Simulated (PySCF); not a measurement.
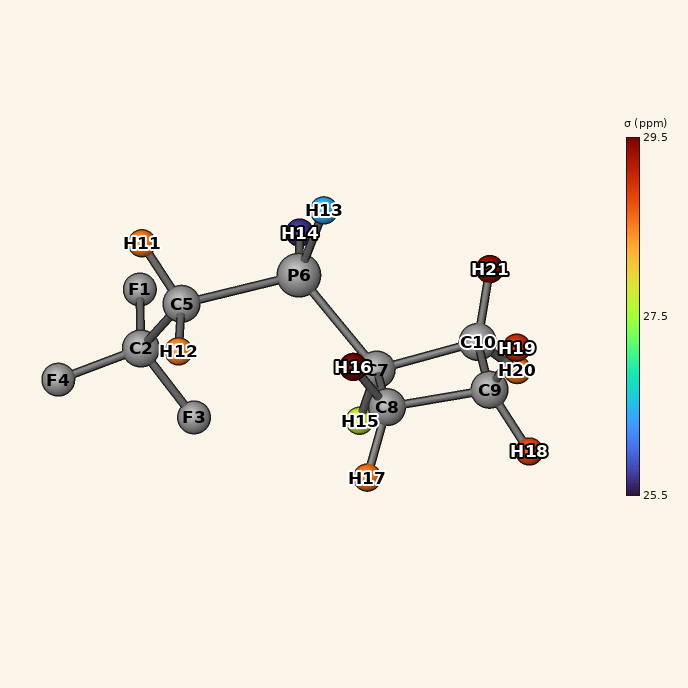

Atoms are coloured by their isotropic NMR shieldings (H only, the others grey). Charge +1, singlet. The computed structure is the end point of a GFN2-xTB optimisation. No frequency run is at hand to confirm it as a minimum. Level of theory: GIAO PBE0/pcSseg-1 NMR shielding, non-relativistic, gas phase (PySCF 2.14.0).

List the isotropic NMR shieldings of the H atoms.

```tsv
atom	σ (ppm)
H11	28.53
H12	28.45
H13	26.43
H14	25.69
H15	27.70
H16	29.49
H17	28.56
H18	28.79
H19	29.00
H20	28.56
H21	29.37
```

The geometry is semi-empirical. Around P such bond lengths and angles can be off by a tenth of an ångström or more and by several degrees, and values that hang on the shape move with them.

Time and hardware: the PBE0/pcSseg-1 NMR shielding run behind this (21 atoms in its input) took 2.7 min of wall time on one thread (processor not recorded).
